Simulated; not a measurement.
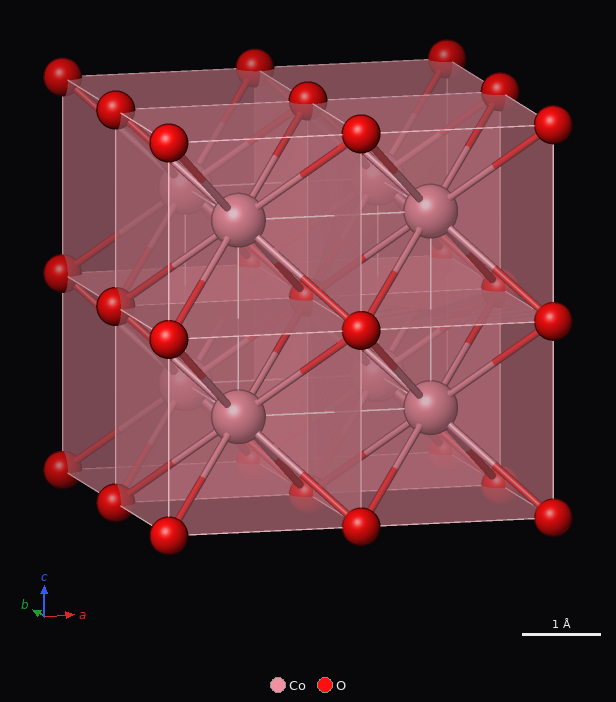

*The input geometry (polyhedral view of the cell of the calculation, seen slightly off an axis; polyhedra are completed across the faces of the cell).*

# CoO: single-point calculation

- system: CoO (Pm-3m, 2 atoms in the cell)
- method: DFT PBE+U+J, scalar-relativistic, plane waves, PAW, U = 4 eV, J = 0.7 eV on Co atom 1 d, spin-polarised

The structure was built on a prototype by a generator; it need not be a known phase. It belongs to a series of runs on one base structure; here: natural orbitals of the symmetric run, filled by rank. Figures and captions count atoms from 1; the log counts them from 0 in places.

### The input
```yaml
crystal:
  lattice:
    - [2.57052631, 0.0, 0.0]
    - [0.0, 2.57052631, 0.0]
    - [0.0, 0.0, 2.57052631]
  atoms:
    - { symbol: Co, position: [0.0, 0.0, 0.0], spin: 3.0 }
    - { symbol: O, position: [0.5, 0.5, 0.5] }
basis:
  ecutwfc: 420
  ecutrho_ratio: 4
kpoints:
  mp_grid: { grid: [7, 7, 7] }
hamiltonian:
  xc: pbe
  hubbard:
    sites:
      - { site: 0, l: d, u: 4.0, j: 0.7, starting_ns: [{ spin: up, occupation_matrix: s0up }, { spin: down, occupation_matrix: s0down }] }
    occupation_matrices:
      s0up:
        matrix:
          - [0.97, 0.0, 0.0, 0.0, 0.0]
          - [0.0, 0.97, 0.0, 0.0, 0.0]
          - [0.0, 0.0, 0.97, 0.0, 0.0]
          - [0.0, 0.0, 0.0, 0.97, 0.0]
          - [0.0, 0.0, 0.0, 0.0, 0.97]
      s0down:
        matrix:
          - [0.97, 0.0, 0.0, 0.0, 0.0]
          - [0.0, 0.02, 0.0, 0.0, 0.0]
          - [0.0, 0.0, 0.02, 0.0, 0.0]
          - [0.0, 0.0, 0.0, 0.97, 0.0]
          - [0.0, 0.0, 0.0, 0.0, 0.02]
    ns_hold: { iters: 10 }
scf:
  occupations: { method: gaussian, width: 0.05 }
  lower_state_search: "off"
  max_iter: 150
output:
  forces: true
  stress: true
  eigenvalues: true
  populations: true
  hubbard: { sites: [{ site: 0, l: d }] }
  write_density: true
  write_potential: true
  elf: true
  volumetric_format: npy
magnetization:
  spin_polarized: true
```

Machine: 2 threads of Arm Neoverse V1, 16 GiB of memory available, shared host.

Command:
```bash
dft run input.yaml --threads 2 --pin off --max-ram 3072MiB --backend cpu --events-out ev --progress --plain --runs-dir out
```

### Log
```
Co: projections on atomic orbitals take those of the free atom [Ne] 3s2 3p6 3d7 4s2, of charge +0.00 (hamiltonian.pseudopotentials.projection_atoms); the dataset's partial waves leave at most 1.4e-6 of an orbital's norm unspanned inside its sphere
O: projections on atomic orbitals take those of the free atom [He] 2s2 2p4, of charge +0.00 (hamiltonian.pseudopotentials.projection_atoms); the dataset's partial waves leave at most 1.9e-8 of an orbital's norm unspanned inside its sphere
Engine: dft, aarch64-unknown-linux-gnu
Pseudopotentials: kind: paw
Pseudopotential: Co, paw, valence charge 17, recommended cutoff 420 eV (normal), Co.paw
Pseudopotential: O, paw, valence charge 6, recommended cutoff 420 eV (normal), O.paw
Functional definition: PBE
  parameter kappa = 0.804
  parameter beta = 0.06672455060314922
  exchange = pbe_x(kappa = kappa, mu = beta*pi^2/3)
  correlation = pbe_c(beta = beta)
Crystal: 2 atoms, lattice volume = 16.985 Å³
Basis set: ecut = 420 eV, 341 PW (Γ), exchange–correlation on 36×36×36 points (8 copies of the dense FFT grid, shifted against one another)
Bands: 17, of which v1, the nominal top of the filled ones, is band 12 counted from 1 (11 counted from 0)
Symmetry: 48 space group operations
Space group: Pm-3m (ITA 221), of the structure as read, at distance tolerance 2.6e-5 Å
Magnetic group: BNS 221.92 (UNI 1594), of the structure as read, at distance tolerance 2.6e-5 Å
k-points: 20 of 343
Non-local potential: Co, projectors of the file, l = 0: 3, l = 1: 2, l = 2: 3, l = 3: 1
Non-local potential: O, projectors of the file, l = 0: 2, l = 1: 2, l = 2: 1
PAW form: soft (Blöchl's): semilocal exchange-correlation on the pseudo side does not see the compensation charge
PAW one-centre angular grid: Co, 590 points (default); XC on 64 Gauss nodes
PAW one-centre angular grid: O, 110 points (default); XC on 64 Gauss nodes
Initial density: superposition of atomic densities (chi_scale 0.1, normalization cell, long waves kept (reshape's long-wave potential 0.00 eV rms))
Starting moments: Σ|m| = 3 μB on 1 of 2 sites
Initial wavefunctions: pseudopotential atomic-orbital guess
Functional: x = pbe(κ = 0.804, μ = 0.2195149727645171), c = pbe(β = 0.06672455060314922)
SCF iter   1: F=—  HF=-5691.463432 eV  |F-HF|=—  |Δ(HF+E_count)|=         —  Δρ=3.08e-1 (↑1.14e-1 ↓3.08e-1)  dr2=2.22e1  dr2_m=2.18e0  M=1.741 μB ∫|m|=1.743 μB  β_m=0.30  ethr=3.10e-3  ⟨swp⟩=5.0  Hψ=2954  notcnv=0
preconditioner: auto → none  [insulator: Δε(μ)=0.082 eV  Ē_g=15.878 eV  σ=0.050 eV  W_gap=0.55  n_scr=6 (ndim 8)  ℏωp=34.9 eV  f_vac=0.000  D(μ)=2.99/eV (n_scr^D=56)  ε∞_Penn≈5.8]
SCF iter   2: F=—  HF=-5693.480433 eV  |F-HF|=—  |Δ(HF+E_count)|=    2.02e0  Δρ=2.11e-1 (↑1.45e-1 ↓2.11e-1)  dr2=1.39e1  dr2_m=5.53e-1  M=3.041 μB ∫|m|=3.045 μB  β_m=1.00  ethr=3.10e-3  ⟨swp⟩=3.0  Hψ=1830  notcnv=0  defer=34
SCF iter   3: F=—  HF=-5690.711509 eV  |F-HF|=—  |Δ(HF+E_count)|=    2.77e0  Δρ=6.95e-2 (↑6.95e-2 ↓6.48e-2)  dr2=1.97e0  dr2_m=1.16e-2  M=3.000 μB ∫|m|=3.011 μB  β_m=0.30  ethr=3.10e-3  ⟨swp⟩=3.0  Hψ=1743  notcnv=0  defer=39
SCF iter   4: F=—  HF=-5690.684051 eV  |F-HF|=—  |Δ(HF+E_count)|=   2.75e-2  Δρ=6.39e-2 (↑2.54e-2 ↓6.39e-2)  dr2=8.90e-1  dr2_m=8.68e-2  M=3.000 μB ∫|m|=3.008 μB  β_m=0.30  ethr=3.10e-3  ⟨swp⟩=3.4  Hψ=1592  notcnv=0  defer=37
SCF iter   5: F=—  HF=-5690.627832 eV  |F-HF|=—  |Δ(HF+E_count)|=   5.62e-2  Δρ=1.95e-2 (↑1.95e-2 ↓1.75e-2)  dr2=1.13e-1  dr2_m=7.62e-3  M=3.000 μB ∫|m|=3.009 μB  β_m=1.00  ethr=3.10e-3  ⟨swp⟩=2.4  Hψ=1222  notcnv=0  defer=39
SCF iter   6: F=—  HF=-5690.664262 eV  |F-HF|=—  |Δ(HF+E_count)|=   3.64e-2  Δρ=6.20e-3 (↑6.20e-3 ↓2.47e-3)  dr2=6.09e-3  dr2_m=1.69e-3  M=3.000 μB ∫|m|=3.009 μB  β_m=0.30  ethr=4.91e-4  ⟨swp⟩=2.0  Hψ=1140  notcnv=0  defer=39
SCF iter   7: F=—  HF=-5690.688419 eV  |F-HF|=—  |Δ(HF+E_count)|=   2.42e-2  Δρ=4.01e-3 (↑4.01e-3 ↓2.16e-3)  dr2=9.42e-4  dr2_m=1.36e-3  M=3.000 μB ∫|m|=3.009 μB  β_m=0.30  ethr=2.65e-5  ⟨swp⟩=2.1  Hψ=1033  notcnv=0  defer=37
Mixer restart at iter 7: flushing history
spin-set hold released at iteration 7 (site moments contracting): the magnetisation degrees of freedom join the quasi-Newton model from the next iteration; the mixer history was flushed
SCF iter   8: F=—  HF=-5690.700893 eV  |F-HF|=—  |Δ(HF+E_count)|=   1.25e-2  Δρ=2.90e-3 (↑2.32e-3 ↓2.90e-3)  dr2=4.51e-5  dr2_m=1.05e-3  M=3.000 μB ∫|m|=3.009 μB  β_m=0.61  ethr=4.10e-6  ⟨swp⟩=2.0  Hψ=1078  notcnv=0  defer=37
SCF iter   9: F=—  HF=-5690.716146 eV  |F-HF|=—  |Δ(HF+E_count)|=   1.53e-2  Δρ=5.39e-3 (↑4.41e-3 ↓5.39e-3)  dr2=1.21e-2  dr2_m=7.46e-5  M=3.000 μB ∫|m|=3.009 μB  β_m=0.61  ethr=1.96e-7  ⟨swp⟩=3.2  Hψ=1665  notcnv=0  defer=37
SCF iter  10: F=—  HF=-5690.713758 eV  |F-HF|=—  |Δ(HF+E_count)|=   2.39e-3  Δρ=5.10e-4 (↑3.11e-4 ↓5.10e-4)  dr2=9.54e-6  dr2_m=2.50e-5  M=3.000 μB ∫|m|=3.009 μB  β_m=0.80  ethr=1.96e-7  ⟨swp⟩=2.6  Hψ=1564  notcnv=0  defer=37
SCF iter  11: F=—  HF=-5690.713770 eV  |F-HF|=—  |Δ(HF+E_count)|=   1.23e-5  Δρ=1.68e-4 (↑9.82e-5 ↓1.68e-4)  dr2=2.06e-6  dr2_m=2.33e-6  M=3.000 μB ∫|m|=3.009 μB  β_m=0.80  ethr=4.15e-8  ⟨swp⟩=2.1  Hψ=1065  notcnv=0  defer=37
Mixer restart at iter 11: flushing history
SCF iter  12: F=—  HF=-5690.714267 eV  |F-HF|=—  |Δ(HF+E_count)|=         —  Δρ=2.13e-4 (↑1.14e-4 ↓2.13e-4)  dr2=3.16e-6  dr2_m=3.65e-6  M=3.000 μB ∫|m|=3.009 μB  β_m=0.80  ethr=8.94e-9  ⟨swp⟩=1.0  Hψ=643  notcnv=0  defer=37
SCF iter  13: F=—  HF=-5690.767468 eV  |F-HF|=—  |Δ(HF+E_count)|=   5.32e-2  Δρ=5.50e-3 (↑1.43e-4 ↓5.50e-3)  dr2=4.69e-3  dr2_m=1.21e-3  M=3.000 μB ∫|m|=3.009 μB  β_m=0.73  ethr=8.94e-9  ⟨swp⟩=2.1  Hψ=1108  notcnv=0  defer=37
SCF iter  14: F=—  HF=-5690.775681 eV  |F-HF|=—  |Δ(HF+E_count)|=   8.21e-3  Δρ=7.76e-3 (↑6.54e-3 ↓7.76e-3)  dr2=2.54e-2  dr2_m=9.52e-5  M=3.000 μB ∫|m|=3.010 μB  β_m=0.53  ethr=8.94e-9  ⟨swp⟩=4.3  Hψ=2047  notcnv=0  defer=39  recentre
SCF iter  15: F=—  HF=-5690.770294 eV  |F-HF|=—  |Δ(HF+E_count)|=   5.39e-3  Δρ=2.24e-3 (↑5.09e-4 ↓2.24e-3)  dr2=5.05e-4  dr2_m=2.85e-4  M=3.000 μB ∫|m|=3.009 μB  β_m=0.71  ethr=8.94e-9  ⟨swp⟩=3.4  Hψ=2107  notcnv=0  defer=39
SCF iter  16: F=—  HF=-5690.770406 eV  |F-HF|=—  |Δ(HF+E_count)|=   1.12e-4  Δρ=2.36e-4 (↑1.50e-4 ↓2.36e-4)  dr2=7.85e-6  dr2_m=2.64e-6  M=3.000 μB ∫|m|=3.009 μB  β_m=0.67  ethr=8.94e-9  ⟨swp⟩=3.0  Hψ=1328  notcnv=0  defer=39
SCF iter  17: F=—  HF=-5690.770405 eV  |F-HF|=—  |Δ(HF+E_count)|=   1.39e-6  Δρ=1.05e-4 (↑1.05e-4 ↓4.03e-5)  dr2=8.78e-7  dr2_m=5.88e-7  M=3.000 μB ∫|m|=3.009 μB  β_m=0.67  ethr=8.94e-9  ⟨swp⟩=2.0  Hψ=1101  notcnv=0  defer=39
iter 18 did not close the SCF: its close was put off for a magnetic moment that had not settled (scf_convergence_deferred on its scf_iter line)
SCF iter  18: F=-5690.770405 eV  HF=-5690.770405 eV  |F-HF|=1.39e-8  |Δ(HF+E_count)|=   5.69e-8  Δρ=3.25e-5 (↑3.25e-5 ↓1.90e-5)  dr2=4.31e-8  dr2_m=8.67e-8  M=3.000 μB ∫|m|=3.009 μB  β_m=0.83  ethr=4.35e-10  ⟨swp⟩=8.4  Hψ=4327  notcnv=0
SCF iter  19: F=-5690.770405 eV  HF=-5690.770405 eV  |F-HF|=1.00e-9  |Δ(HF+E_count)|=   3.47e-8  Δρ=4.97e-6 (↑4.97e-6 ↓2.53e-6)  dr2=1.27e-9  dr2_m=1.69e-9  M=3.000 μB ∫|m|=3.009 μB  ethr=1.87e-10  ⟨swp⟩=5.0  Hψ=3492  notcnv=0
SCF 1 converged in 19 iterations: F = -5690.770405 eV  dr2 = 1.27e-9
  greatest PAW one-centre occupation: 1.004 electrons in one spin orbital (limit 2), on the Co atom at site 0 (counted from 0), in its partial waves of l = 1
SCF converged after 19 iterations
Magnetization: 3.0000 μB (13.0000 up, 10.0000 down)
Absolute magnetization: 3.0073 μB (∫|ρ↑−ρ↓|, with the PAW one-centre terms)
Spin contamination: 0.0027 ħ² per cell (⟨S²⟩ above its minimum at these occupations)
Per-site moments (μB) at R_I (Å): [(2.5885270557174294, 0.9182831977919625), (0.30106073287747587, 0.9182831977919625)]
Free energy (F): -5690.770405 eV
Harris-Foulkes:  -5690.770405 eV  (|F-HF|=1.00e-9)
Internal energy: -5690.770405 eV  (E = F + TS)
E sigma→0 (E₀):  -5690.770405 eV
Fermi energy:    16.494002 eV
--- Per-component energies (eV) ---
  E_band       = -266.848215
  E_kinetic    = 620.175536
  E_local      = -3189.496234  (includes V_loc(G=0)·N_el)
  E_nonlocal   = 514.365850
  E_hartree    = 1311.738440
  E_xc         = -229.927171
  E_vxc        = -295.565148  (∫ρ·V_xc dr)
  E_hubbard    = 0.345890  (on-site DFT+U / exact-exchange correction)
  E_vhub       = -11.381288  (the Hubbard potential's part of the band-sum identity)
  E_paw        = -1676.976506  (= ΣΔE_a)
  E_vpaw       = -528.423981  (= ΣTr[D̂ρ^β])
  E_aug_tail   = 0.002504  (compensation charges beyond the density's cutoff)
  E_ewald      = -3040.998713
  E_smearing   = -0.000000  (= −TS)
  E_closure    = 0.000000  (closes the sum)
  Σ components = -5690.770405   (vs F -5690.770405, Δ=0.00e0)
--- DFT+U+J on-site energies (Liechtenstein; fll double counting; per corrected site; eV) ---
  site 0 (l=d): U=4.0000  J=0.7000  Tr N=7.3170  E_int=84.761719  E_dc=84.415829  E_U=0.345890
--- Specified on-site occupations, and those of the state reported ---
  electrons in the specified blocks: 6.8500 specified, 7.3170 found
  site 0 (l=d) ↓: largest change of an orbital's occupation 0.1029; electrons 2.0000 specified, 2.3387 found; spectral distance 0.1795
  site 0 (l=d) ↑: largest change of an orbital's occupation 0.0278; electrons 4.8500 specified, 4.9783 found; spectral distance 0.0577
--- Forces (eV/Å), atoms counted from 1 ---
  atom   1  Co    -0.00000000     0.00000000    -0.00000000
  atom   2  O      0.00000000    -0.00000000     0.00000000
  max |Σ_I F_I| component: 1.34e-29 eV/Å
--- Stress (GPa, compression-positive) ---
       24.277766       0.000000       0.000000
        0.000000      24.277766       0.000000
        0.000000       0.000000      24.277766
  P = ⅓ Tr σ = 24.2778 GPa (242.778 kbar)
--- Band table (eV; the first three rows and the last of 40) ---
  k-point 0 ↑: bands = ["-81.2170", "-44.4320", "-44.4320", "-44.4320", "-4.1564", "10.4606", "10.4606", "11.2379", "11.2379", "11.2379", "13.8047", "13.8047", "13.8047", "17.3139", "31.9807", "31.9807", "36.7458"]
  k-point 1 ↑: bands = ["-81.2148", "-44.4545", "-44.4301", "-44.4301", "-3.9216", "10.1878", "10.5278", "10.8512", "10.8512", "11.2527", "12.8938", "14.2724", "14.2724", "18.5796", "30.8597", "32.0813", "36.3267"]
  k-point 2 ↑: bands = ["-81.2102", "-44.5046", "-44.4258", "-44.4258", "-3.3296", "8.6649", "10.2263", "10.2263", "10.6820", "11.2858", "12.9464", "15.0987", "15.0987", "20.4486", "28.2962", "32.3676", "35.2139"]
  k-point 19 ↓: bands = ["-77.9632", "-41.3766", "-41.3760", "-41.3760", "-0.4408", "10.4776", "10.4776", "10.6148", "14.2888", "14.2888", "18.8776", "19.4856", "19.4856", "23.6699", "24.2548", "24.2548", "34.0758"]
Occupation matrices written to [file]
--- Löwdin populations: 2 sites ---
  site symbol       q [e]    m [muB]
     0     Co     15.8426     2.6328
     1      O      7.0206     0.3628
  spilling = 0.005947 (of n_electrons = 23.000000)
--- Occupation matrices: 1 shell (run DFT+U table (all-electron-ortho-atomic); ε = 2.42e-4) ---
  Co0 d_3D: site group Oh (m-3m)
  Co0 d_3D up     Tr n = 4.9783  λ = 0.992 0.992 0.998 0.998 0.998  [2× z2 0.50 (Eg 1.00) Eg(1.00) | 3× xz 0.33 (T2g 1.00) T2g(1.00)]
  Co0 d_3D dn     Tr n = 2.3387  λ = 0.123 0.123 0.123 0.985 0.985  [3× xz 0.33 (T2g 1.00) T2g(1.00) | 2× z2 0.50 (Eg 1.00) Eg(1.00)]
  specified occupation → Co0 d_3D up: matrix, ‖Δ‖_F = 0.0577, Tr Δ = -0.1283, displaced = 0.0642, d_λ = 0.0577; orbital distance = 0.0000
  specified occupation → Co0 d_3D dn: matrix, ‖Δ‖_F = 0.1795, Tr Δ = -0.3387, displaced = 0.1693, d_λ = 0.1795; orbital distance = 0.0000
  Tr n, λ and their labels are of the run-group-symmetrised matrices; stabiliser: 48 of 96 elements of G0×{1,Θ} (closed), max defect 2.9e-15 at τ = 5.1e-5
```

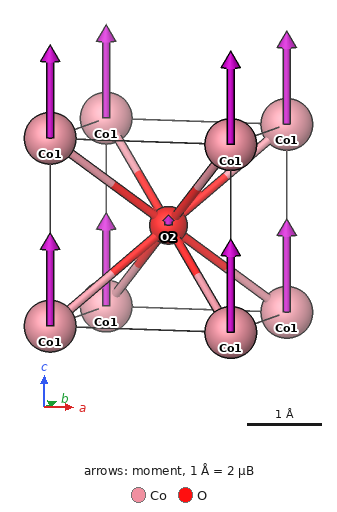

*Magnetic moments of the sites as pink arrows (ball-and-stick view of the cell of the calculation, seen slightly off an axis; atoms are numbered from 1 in the order of the input); small moments hardly show. The run is collinear, so the axis drawn is arbitrary.*

Site moments: Co1 (2.59 μB); O2 (0.30 μB). They are counted near the atoms and needn't add up to the moment of the cell.

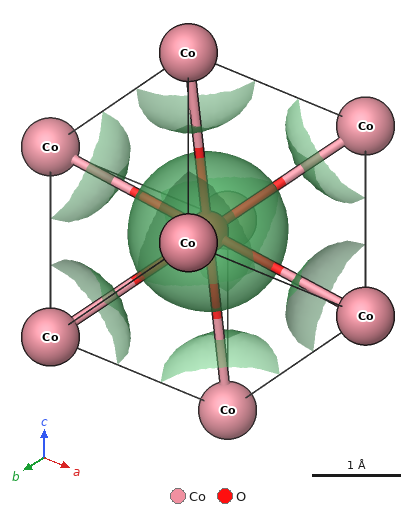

*Isosurface of the valence charge density (pseudo) at 0.5 e/Å³ (green), seen at an oblique angle. Sticks mark near contacts. The outline is the cell set on symmetry axes.*

At this value the density breaks into separate islands; it holds about 85 % of the electrons treated as valence (semicore included). It is pinched off along the Co–O (2.23 Å) contacts. On the grid the lowest density along these lines, outside the cores, is 0.34 e/Å³ (Co–O, 2.23 Å). Core electrons are frozen (PAW), so the fields are smoothed inside the atomic spheres.

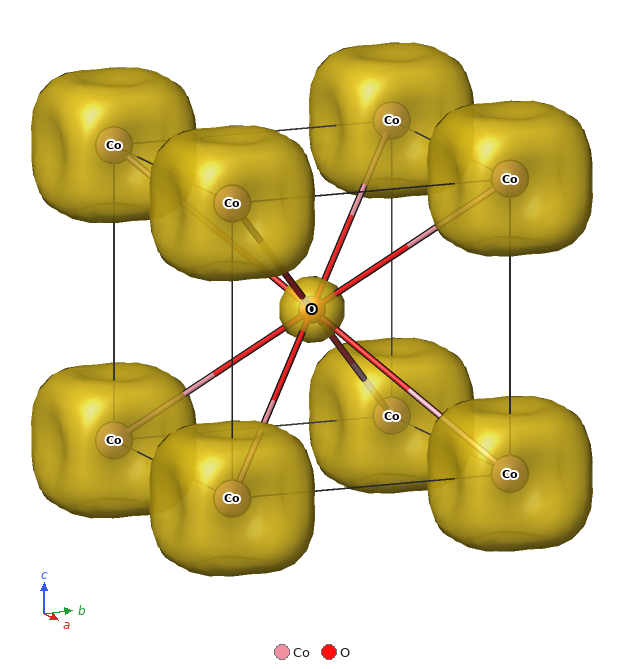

*Isosurface of the spin density (up minus down) at +0.4 e/Å³ (yellow), seen slightly off an axis. Sticks mark near contacts. The outline is the cell set on symmetry axes.*

The cell of the calculation (2 atoms) carries 3.0 μB net.

### Key numbers

| quantity | value |
| --- | --- |
| outcome | converged |
| space group (tolerance 0.01 Å) | Pm-3m (221) |
| electrons treated | 23 |
| free energy | −5690.7704 eV |
| Fermi energy | 16.494 eV |
| gap on the k-point mesh | 1.64 eV |
| net moment of the cell | 3.00 μB |
| integrated absolute moment | 3.01 μB |
| pressure | 24.28 GPa |
| largest force (length of the vector) | under 0.001 eV/Å |
| wall time | 1.9 s (CPU time 3.5 s) |
| peak memory | 0.27 GiB |

The cell is under a pressure of 24 GPa at this level, so it is not at its equilibrium volume.
